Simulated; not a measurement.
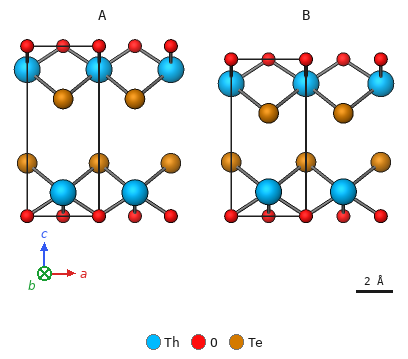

Two geometries of crystalline ThTeO (built on the PbFCl type), drawn at one scale. One is the start of a relaxation, the other its converged end. A ball-and-stick model of the cell of the calculation, repeated 2 × 1 × 1 with one cell outlined, seen along the b axis.

Level of theory: DFT PBE, spin-orbit coupling, plane waves, PAW. Settings: plane-wave cutoff 420 eV; k-point mesh 8 × 8 × 4; occupations gaussian; smearing width 0.05 eV; spin-orbit; cell relaxed at fixed volume; force threshold 0.04 eV/Å; at most 40 steps.

Which of the two is the end point?

Structure A is the relaxed one. Case: volume 25.950 Å^3/atom. Over 4 accepted moves (5 points after the start) the energy falls by 84.4 meV per atom. Largest force component: 1 eV/Å at the start, 0.026 eV/Å at the end. The pressure goes from −9.01 to −0.31 GPa. At 1 point the geometry stayed and the basis and grid were re-selected for the new cell (energy shift of 2.5 meV per atom at most each time). The largest moves relative to the cell, 0.32 Å, are those of Te atoms. By element the largest moves are Te 0.32 Å, Th 0.16 Å. O stays in place. The drawn cell changes at constant volume: a = b 4.204 → 4.037 Å (−4.0 %), c 8.811 → 9.554 Å (+8.4 %). Among the contacts that change: Te–Th 3.408 → 3.298 Å, O–Th 2.506 → 2.411 Å. The space group stays P4/nmm (No. 129).

The PBE fixed-volume relaxation with spin-orbit coupling behind this (6 atoms in its input) took 2.2 min of wall time on 8 threads (processor not recorded). The program was a development build.
